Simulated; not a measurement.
C5H8 (SMILES CC#CCC)

The calculation's input:

```
crystal:
  periodic: [false, false, false]
  atoms:
    - { symbol: C, position_ang: [2.03366, 0.9202, 1.43177] }
    - { symbol: C, position_ang: [0.88929, 0.65591, 0.55967] }
    - { symbol: C, position_ang: [-0.05375, 0.43754, -0.15906] }
    - { symbol: C, position_ang: [-1.20111, 0.17206, -1.03348] }
    - { symbol: C, position_ang: [-1.33444, -1.32172, -1.30165] }
    - { symbol: H, position_ang: [1.99115, 0.2465, 2.31222] }
    - { symbol: H, position_ang: [2.97457, 0.73878, 0.87262] }
    - { symbol: H, position_ang: [2.00351, 1.97571, 1.77213] }
    - { symbol: H, position_ang: [-1.05877, 0.71189, -1.99335] }
    - { symbol: H, position_ang: [-2.12486, 0.54694, -0.54442] }
    - { symbol: H, position_ang: [-2.20688, -1.503, -1.96419] }
    - { symbol: H, position_ang: [-0.42121, -1.70763, -1.80381] }
    - { symbol: H, position_ang: [-1.49116, -1.87319, -0.34959] }
basis:
  gaussian:
    orbitals: "6-31G*"
hamiltonian:
  xc:
    name: B97
output:
  orbitals: {}
  forces: true
```

Launched as:

```sh
python energy_c5h8.py
```

Not at a stationary point (largest force 0.9 eV/Å).

These are results of an electronic-structure code, SCF B97, Gaussian basis, not measurements.

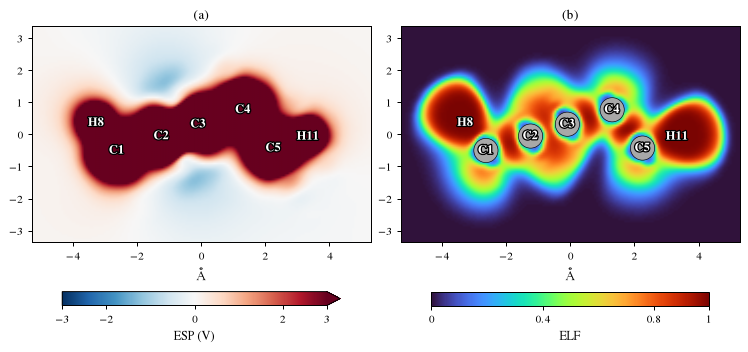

Figure 1. (a) electrostatic potential; (b) electron localisation function on the plane of atoms C3, C4 and C5. Grey discs cover the atomic cores in the ELF map.

**What do the fields say about this system?**

- Atoms in the plane: C and H.
- C–C (1.21 Å): the ELF peaks at about 0.85 between the atoms (a short, multiple covalent bond).
- C–H (1.11 Å): the ELF climbs to about 1 towards the hydrogen, as it does in any bond to H: an ordinary covalent bond to hydrogen.
- In this plane, outside the dense part of the molecule, the potential is most negative (−1.3 V) near C3.

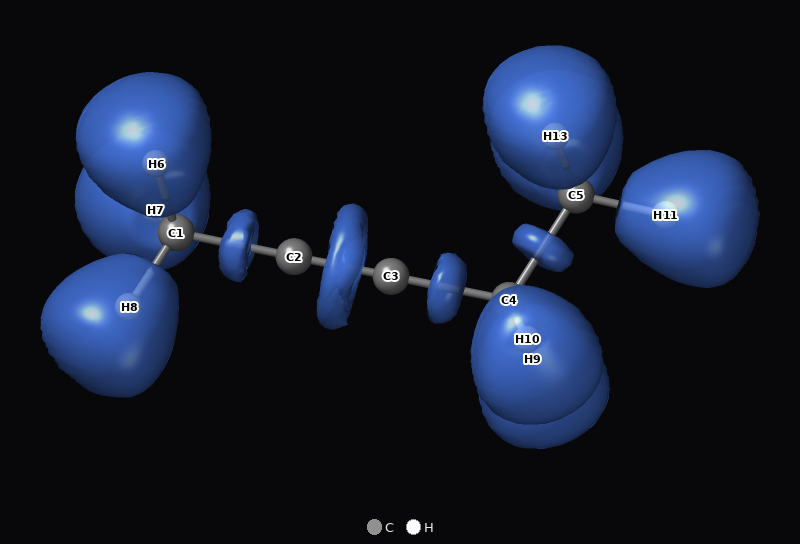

Figure 2. Isosurface of the electron localisation function at 0.85 (blue), seen across its widest extent. Core shells and regions of very low density are left out.

**Where are the electrons localised?**

The ELF exceeds this value in four regions between bonded C–C atoms (shared pairs) and eight regions around hydrogen nuclei.

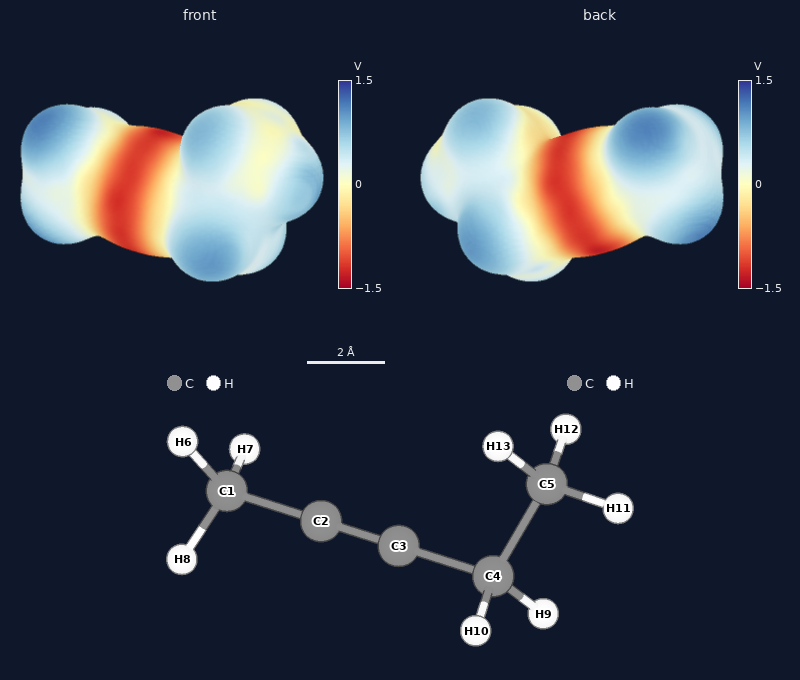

Figure 3. The electrostatic potential painted on the density surface at 0.004 e/bohr³, seen from the front and from behind; the colour scale runs from red (negative) to blue (positive). The bare structure is drawn below in the same view.

**Which sites attract a positive test charge, and which a negative one?**

A positive charge is drawn to the negative regions and a negative charge to the positive ones. The most negative region (about −1.2 V) lies over C2 and C3, the most positive (about +1.1 V) over H6, H7 and H8.

Run time: the run behind this (13 atoms in its input) took 8.6 s on one thread of Intel Xeon Platinum 8375C (Ice Lake). The host was shared with other jobs. The program was a development build.
